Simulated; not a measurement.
| atom | x (Å) | y (Å) | z (Å) |
| --- | --- | --- | --- |
| C | -1.9542 | 0.8948 | 1.0770 |
| O | -0.9027 | 0.2623 | 1.7695 |
| Ga | 0.5282 | -0.3912 | 0.9588 |
| O | 0.4959 | -0.1636 | -0.8071 |
| C | 1.5170 | -0.5953 | -1.6672 |
| H | -2.0759 | 1.9177 | 1.4494 |
| H | -1.7886 | 0.9407 | -0.0048 |
| H | -2.8902 | 0.3556 | 1.2584 |
| H | 1.6771 | -1.0848 | 1.7266 |
| H | 2.3448 | -1.0960 | -1.1458 |
| H | 1.1136 | -1.2993 | -2.4035 |
| H | 1.9350 | 0.2590 | -2.2112 |

Geometry: PBE0-D4/def2-TZVP.

Computed with RKS PBE0-D4/def2-TZVPP.

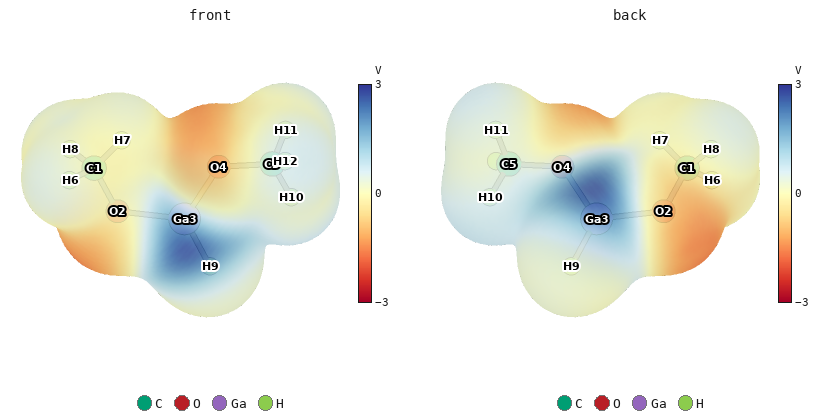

C₂H₇GaO₂. The electrostatic potential painted on the density surface at 0.002 e/bohr³, seen from the front and from behind; red is negative and blue positive.

### Where is the surface potential most negative and most positive?

The most negative region (about −1.5 V) lies over O2, the most positive (about +2.6 V) over Ga3. O2 is a likely acceptor of a hydrogen bond.

The PBE0-D4/def2-TZVPP single point behind this (12 atoms in its input) took 3.8 s (wall time) on 4 threads of Arm Neoverse V2. Command: `dft run in.yaml --threads 4 --pin off --events-out ev --progress --plain --max-ram 10444MiB`. The host was shared with other jobs. The program was a development build.
